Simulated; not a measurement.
**SnSiH4OF (SMILES [F][SnH][O][SiH3]): the energy, rung by rung**

The species is SnSiH4OF (8 atoms), meant as a doublet with charge 0. SMILES: `[F][SnH][O][SiH3]`. Geometry: optimised at B3LYP/def2-SVP. This is one conformer, not always the lowest.

Quantity: the adiabatic ionisation energy (to the singlet cation, shapes relaxed at B3LYP/def2-SVP, no zero-point term), in eV. The values are calculated.

```csv
level,kind,program,value (eV),less CCSD(T)/def2-SVP,CPU time (all runs)
UHF/def2-SVP (core potential),Hartree–Fock,unnamed code,7.88,+0.05,3.2 s
UPBE/def2-SVP (core potential),GGA,unnamed code,8.07,+0.24,5.8 s
UB3LYP/def2-SVP (core potential),global hybrid,unnamed code,8.25,+0.42,8.8 s
U-wB97M-V/def2-SVP (core potential),range-separated hybrid,unnamed code,8.13,+0.30,44 s
UCAM-B3LYP/def2-SVP (core potential),range-separated hybrid,unnamed code,8.25,+0.42,10 s
UB2PLYP/def2-SVP (core potential),double hybrid,unnamed code,8.01,+0.18,13 s
RPA@PBE/def2-SVP (core potential),RPA,unnamed code,7.95,+0.12,13 s
UMP2/def2-SVP (core potential),perturbation theory,unnamed code,7.76,-0.07,3.9 s
UCCSD(T)/def2-SVP (core potential),coupled cluster or CI,unnamed code,7.83,0.00,64 s
```

Differences are taken from UCCSD(T)/def2-SVP (core potential) for orientation; it has basis-set and higher-order errors of its own. Spin-orbit coupling is left out. The values span 7.76 to 8.25 eV. In the correlated wave-function rows the outer d shell of Sn is correlated, in sets not made for it. CPU times are rough (shared hosts).

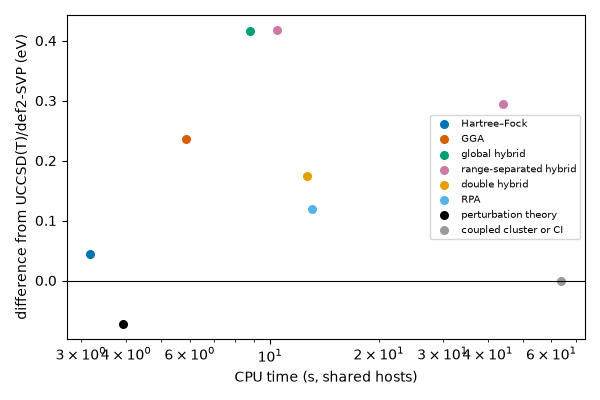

Difference from UCCSD(T)/def2-SVP against processor time, one point a level.

Hardware used for the timed runs behind this: one thread of Arm Neoverse V1. The machines were shared, and the program was a development build.
